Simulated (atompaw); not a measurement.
## Pseudopotential generation for Th

- system: thorium (Th, Z = 90), core [Rn], reference valence 5f0 6d2 7s2 7p0, valence charge 4.
- method: PAW (atompaw) potential, PBEsol, scalar-relativistic, made with atompaw 4.2.0.5

### Input
```
Th 90
GGA-PBESOL scalarrelativistic loggrid 2001 logderivrange -2 5 176
7 7 6 5 0 0
7 1 0
6 2 2
5 3 0
0 0 0
c
c
c
c
c
c
v
c
c
c
c
c
v
c
c
c
v
c
v
3
3.00 2.35 2.90 1.80
y
0.4
n
y
2.7
n
y
3.15
n
y
0.75
n
custom rrkj vanderbiltortho besselshape
4 0 troulliermartins
3.00
3.00
3.00
3.00
3.00
3.00
2.10
2.10
```

The lines that ask for output files, and the closing END, are left off the end of the input.

Hardware: 1 CPU thread, shared host.

Command:
```bash
atompaw < Th.input > Th.log
```

### The program's output
```
 Completed calculations for Th (AE)

 Exchange-correlation type: GGA, Perdew-Burke-Ernzerhof modified (PBEsol)

 Radial integration grid is logarithmic
 r0 =   7.6967525E-05 h =   6.9270773E-03   n =      2001 rmax =   8.0000000E+01

 Scalar relativistic calculation

 AEatom converged in  33 iterations
   nz     =  90.00
   delta  =       9.554923598991E-14

 All Electron Orbital energies:
  n  l      occupancy      energy
  1  0      2.0000000E+00 -8.0869100E+03
  2  0      2.0000000E+00 -1.4995992E+03
  3  0      2.0000000E+00 -3.7583449E+02
  4  0      2.0000000E+00 -9.4466812E+01
  5  0      2.0000000E+00 -2.0817258E+01
  6  0      2.0000000E+00 -3.3777043E+00
  7  0      2.0000000E+00 -3.2690280E-01
  2  1      6.0000000E+00 -1.2544341E+03
  3  1      6.0000000E+00 -3.0742354E+02
  4  1      6.0000000E+00 -7.2110112E+01
  5  1      6.0000000E+00 -1.4000797E+01
  6  1      6.0000000E+00 -1.7161386E+00
  7  1      0.0000000E+00 -9.0286908E-02
  3  2      1.0000000E+01 -2.4621143E+02
  4  2      1.0000000E+01 -4.8981496E+01
  5  2      1.0000000E+01 -6.6787755E+00
  6  2      2.0000000E+00 -2.2805151E-01
  4  3      1.4000000E+01 -2.4212889E+01
  5  3      0.0000000E+00 -2.8213045E-01

 Total energy
   Total                    :   -52882.10254319735395

 ---
 Completed calculations for Th (SC)

 Exchange-correlation type: GGA, Perdew-Burke-Ernzerhof modified (PBEsol)

 Radial integration grid is logarithmic
 r0 =   7.6967525E-05 h =   6.9270773E-03   n =      2001 rmax =   8.0000000E+01

 Scalar relativistic calculation

 SCatom converged in   5 iterations
   nz     =  90.00
   delta  =       2.467618036071E-14

 Valence Electron Orbital energies:
  n  l      occupancy      energy
   7  0      2.0000000E+00 -3.2690280E-01
   7  1      0.0000000E+00 -9.0286909E-02
   6  2      2.0000000E+00 -2.2805151E-01
   5  3      0.0000000E+00 -2.8213045E-01

 Total energy
   Total                    :   -52882.10254320698732
   Valence                  :     -896.20997440224744

 PAW parameters:
       lmax =            3
         rc =    3.0207180299907508
        irc =         1528
   rc_shape =    2.3539918876427919
    rc_vloc =    2.9178827772763016
    rc_core =    1.8091801375932079
   Vloc: Norm-conserving Troullier-Martins with l= 4;e=   0.0000E+00
   Projector type: RRKJ pseudization + Vanderbilt ortho.
   Bessel compensation charge shape zeroed at   2.3540E+00

 Number of basis functions     8
 No.   n  nodes  l      Energy         Cp coeff         Occ
  1    7    6    0   -0.3269028E+00  0.2428388E+03  0.2000000E+01
  2  999    7    0    0.4000000E+00  0.3387889E+02  0.0000000E+00
  3    7    5    1   -0.9028691E-01  0.1352127E+01  0.0000000E+00
  4  999    6    1    0.2700000E+01  0.4054059E+00  0.0000000E+00
  5    6    3    2   -0.2280515E+00  0.3400030E+01  0.2000000E+01
  6  999    4    2    0.3150000E+01  0.1224495E+01  0.0000000E+00
  7    5    1    3   -0.2821304E+00 -0.6374836E+01  0.0000000E+00
  8  999    2    3    0.7500000E+00 -0.4175651E+01  0.0000000E+00

 Eigenvalues of overlap operator (in the basis of projectors):
    1        2.56235224E-01
    2        1.24228010E+00
    3        1.70624733E+00
    4        2.31900891E+00
    5        3.06823952E+00
    6        8.93310442E+00
    7        5.33648950E+01
    8        2.36492657E+03

 Orbital leakage outside PAW augmentation regions
   orb  is_core?  %out_of_sphere
   1 0    T           0.00
   2 0    T           0.00
   3 0    T           0.00
   4 0    T           0.00
   5 0    T           0.00
   6 0    T           0.74
   7 0    F          78.45
   2 1    T           0.00
   3 1    T           0.00
   4 1    T          -0.00
   5 1    T           0.00
   6 1    T           5.03
   7 1    F          94.89
   3 2    T           0.00
   4 2    T           0.00
   5 2    T           0.00
   6 2    F          46.36
   4 3    T           0.00
   5 3    F           5.76

 Summary of PAW energies
   Total valence energy     :   -896.20997570250324
   Smooth energy            :     16.73079137504016
   One center               :   -912.94076707754334
   Smooth kinetic           :      3.17741600520272
   Vloc energy              :     -0.07103303654937
   Smooth exch-corr         :    -15.95545599448357
   One-center xc            :   -877.87477488907575
```

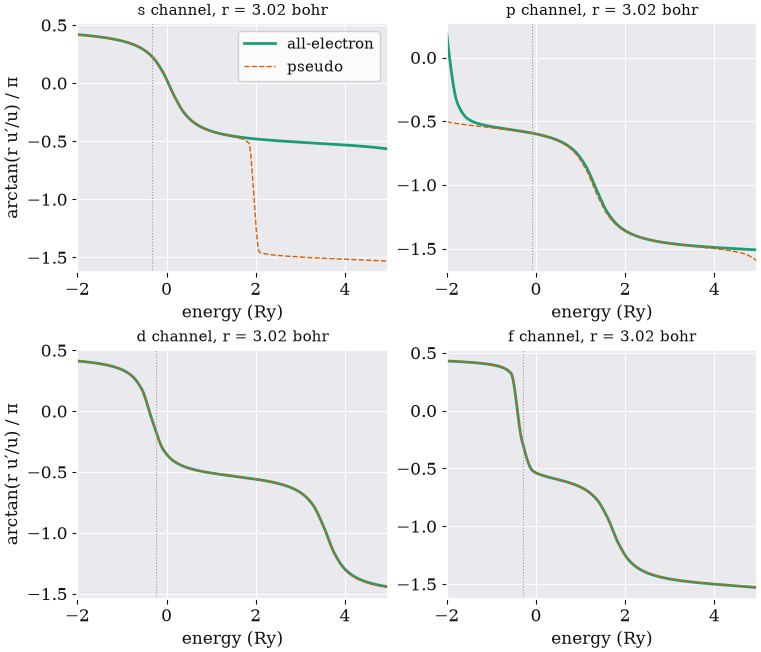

Figure 1. Unwrapped phase arctan(r u′/u) in units of π against energy, all-electron (solid) and pseudo (dashed); the pseudo phase is matched to the all-electron one at the reference energy. Here u = r R(r). A near-vertical step is a level narrower than the spacing of the points behind the curves. The dotted line marks the reference energy of the channel.

- Ghost states: Going away from the reference energies, the phases part by more than π/2 in: s at about 2.0 Ry (above its reference energy, pseudo phase lower); p at about -1.9 Ry (below its reference energy, pseudo phase lower, at the 6p core level, which only the all-electron atom has). Such a step is either a state that only one of the two atoms has or an ordinary level shifted in energy. The separate test gives: ghost states below the valence levels: s at -55.0 eV, p at -34.8 eV. The bound ghosts lie below the range of the plot.
- First channel to depart above its reference energy: the p channel: its phase error passes 0.05 rad 1.1 Ry above its reference energy, against 2.0 Ry for s.
- Range over which the phases agree within 0.05 rad: s: up to about 1.7 Ry; p: between about -1.2 and 1.0 Ry; d: over the whole range drawn; f: over the whole range drawn.

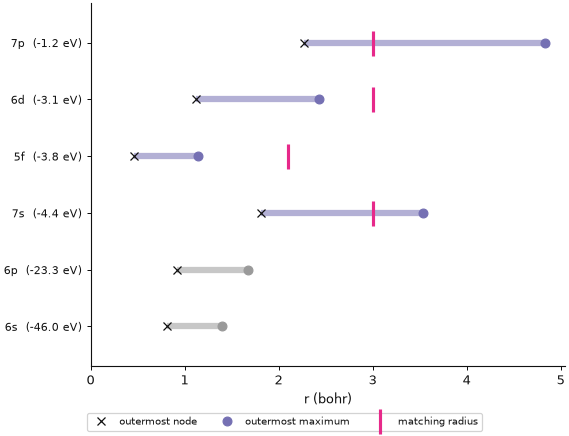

Figure 2. Outer shells of the all-electron reference atom: each bar runs from the outermost node (or the nucleus) to the outermost maximum of u(r); the tick is the radius chosen for the pseudo-wave. Shells without a tick have no pseudo-wave of their own. Levels, nodes and maxima are from ld1.x, scalar-relativistic.

- Radii against the shells: 7s: 3.00 bohr, between node and maximum; 5f: 2.10 bohr, outside the maximum; 6d: 3.00 bohr, outside the maximum; 7p: 3.00 bohr, between node and maximum.

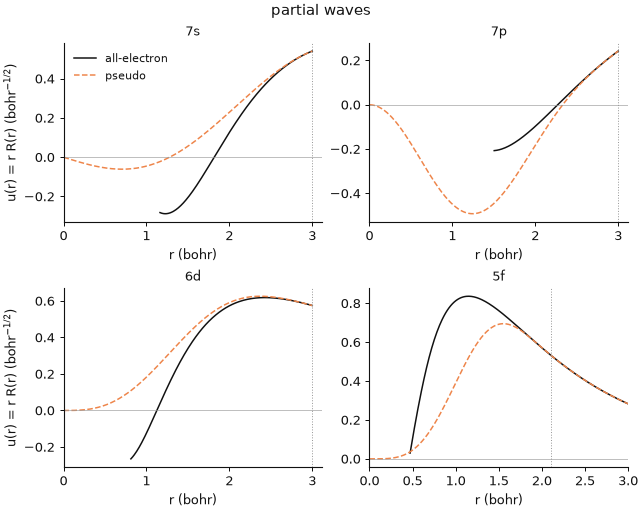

Figure 3. Partial waves u(r) = r R(r), all-electron (solid) and pseudo (dashed). Dotted lines mark the matching radii. The innermost oscillations of some all-electron curves aren't drawn. Pseudo-waves: 7s has a node at about 1.3 bohr; 7p has a node at about 2.3 bohr; 6d has no node; 5f has no node. The node in 7s and 7p is a flaw: the lowest valence state of a channel should be nodeless.

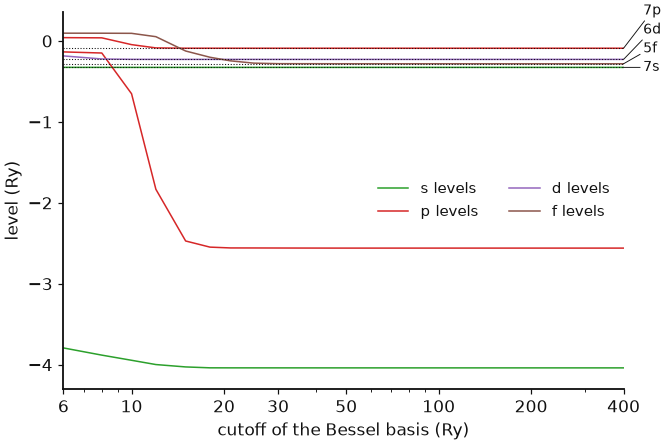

Figure 4. The pseudo-atom Hamiltonian at the reference potential is diagonalised in spherical Bessel functions (20 bohr box) up to the cutoff. Curves: the lowest levels of each channel that holds a bound state. Dotted lines: the all-electron valence levels.

- Ghost states: below the valence levels: s at -55.0 eV, p at -34.8 eV. A ghost is a state of the pseudo-atom that lies below a valence level of its channel, or is bound in a channel without one, and matches no all-electron valence level; bound levels above the valence ones can be real empty states. In Ry: s -4.04, p -2.56.
- Onset of the ghost: the lowest s curve lies clearly below the lowest valence level of its channel already at the lowest cutoff, 6 Ry, and ends at -4.04 Ry.
- All-electron valence levels: 7s: -0.33 Ry; 7p: -0.09 Ry; 6d: -0.23 Ry; 5f: -0.28 Ry.

### Key numbers

- outcome: generated, with a ghost state
- cutoffs needed: 10 Ry and 12 Ry (the cutoffs, on a coarse ladder, from which the occupation-weighted sum of valence levels, in a spherical-Bessel basis at the reference potential, stays within 10 and 1 mRy of its value at 400 Ry); ghost states and empty shells don't enter this sum
- ghost test: ghost states below the valence levels: s at -55.0 eV, p at -34.8 eV (spherical-Bessel basis up to 400 Ry, 20 bohr box)
- lowest eigenvalue of the overlap operator S in a Bessel basis (separate test): 0.055 (p channel)
- overlap eigenvalues printed by atompaw (projector basis): 0.256, 1.24, 1.71, 2.32, 3.07, 8.93, 53.4, 2.36e+03
- share of each valence orbital outside the PAW sphere: 7s 78 %, 7p 95 %, 6d 46 %, 5f 6 %
- clearest signs, in the scattering phases, of states that the all-electron atom lacks: s near 1.8 Ry
- range over which the phases arctan(r u′/u) at the test radius agree within 0.05 rad (a looser test near the poles than one of phase shifts): s: up to about 1.7 Ry; p: between about -1.2 and 1.0 Ry; d: over the whole range computed; f: over the whole range computed
- valence energy, all-electron and PAW: −896.2100 and −896.2100 Ry
- wall time: 17 s

### Notes

The potential has a bound ghost state, so it can't be used as it stands.
